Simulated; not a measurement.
## Single-point calculation, with input and output: KBr (charge +1)

KBr, charge +1, multiplicity 2, computed with CCSD/6-31G*, UHF.

The geometry is that of the parent species in another charge or spin state. The geometry comes from this level: PBE0-D4/def2-TZVP.

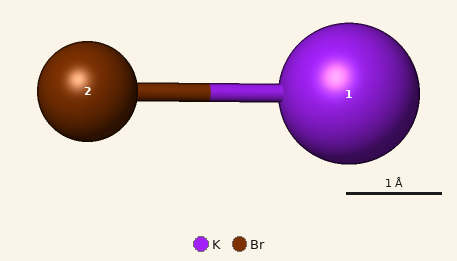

Fig. 1: The structure as given in the input (ball-and-stick view, seen at an oblique angle; atoms are numbered from 1 in the order of the input). Sticks mark near contacts. Bond lengths as drawn: Br–K 2.85 Å.

Input file
```yaml
crystal:
  periodic: [false, false, false]
  atoms:
    - {symbol: K, position_ang: [1.227000, -0.459700, 0.613400]}
    - {symbol: Br, position_ang: [-1.197500, 0.399500, -0.609300]}
basis:
  gaussian:
    orbitals: "6-31G*"
total_charge: 1
magnetization:
  spin_polarized: true
  initial_magnetization: 1
correlation:
  method: ccsd
  frozen_orbitals: {Br: 9, K: 5}
scf:
  omitted_lower_state_checks: [cluster_reference, increment]
```

Hardware: 1 thread of Arm Neoverse V2, 24 GiB of memory available, shared host.

Run as:
```bash
dft run run.yaml --threads 1 --pin off --max-ram 3480MiB --events-out events.jsonl --progress --plain --runs-dir runs
```

Output
```
Functional definition: HF
  name "HF"
  exchange = exact_x
  correlation = 0
these checks for a lower state are left out or cut short: cluster_reference, increment
675 factors; integrals over basis functions are off by at most 5.0e-4 eV
mean field evaluation 1: about -86287.9815 eV, gradient 1.3e1 eV
mean field evaluation 2: about -86287.9963 eV, gradient 1.3e1 eV
mean field evaluation 4: about -86288.7523 eV, gradient 7.7e-1 eV
mean field evaluation 8: about -86288.7581 eV, gradient 1.1e-3 eV
mean field evaluation 16: about -86288.7581 eV, gradient 3.0e-3 eV
mean field evaluation 32: about -86288.4977 eV, gradient 6.2e-1 eV
mean field evaluation 64: about -86288.7558 eV, gradient 5.5e-1 eV
mean field -86288.75811331 eV, -3171.0533720431 hartree, gradient 7.0e-6 eV, S^2 0.755875; 10 other end points of the search recorded, 0 dependent functions left out
14 core orbitals not correlated: weight in the atoms' cores, before any rotation towards them, 1.000 or more for the frozen orbitals, at most 0.000 for the correlated occupied ones
reference -86288.75811331 eV, -3171.0533720431 hartree; 13, 12 occupied and 43, 44 virtual orbitals, 675 factors
second order -9.84070292 eV of doubles, -0.00000000 eV of singles
cycle   1  -10.13028812 eV  change   -2.9e-1 eV  update   4.3e-2
cycle   2  -10.30846813 eV  change   -1.8e-1 eV  update   1.2e-2
cycle   3  -10.31242626 eV  change   -4.0e-3 eV  update   3.6e-3
cycle   4  -10.31331891 eV  change   -8.9e-4 eV  update   8.6e-4
cycle   5  -10.31359169 eV  change   -2.7e-4 eV  update   2.9e-4
cycle   6  -10.31345065 eV  change    1.4e-4 eV  update   1.0e-4
cycle   7  -10.31341379 eV  change    3.7e-5 eV  update   3.6e-5
cycle   8  -10.31343739 eV  change   -2.4e-5 eV  update   1.1e-5
Total energy: -86299.07155070 eV, -3171.4323838764 hartree
Checks for a lower state left out: cluster_reference, increment
```

Summary

- outcome: converged
- total energy: −3171.432384 hartree
- SCF energy: −3171.053372 hartree
- MP2 energy: −3171.415011 hartree
- CCSD energy: −3171.432384 hartree
- correlation energy: −0.379012 hartree
- basis functions: 70
- T1 diagnostic: 0.004
- ⟨S²⟩: 0.756
- SCF solution under orbital rotations: stable
- wall time: 5.4 s
- peak memory: 0.22 GiB
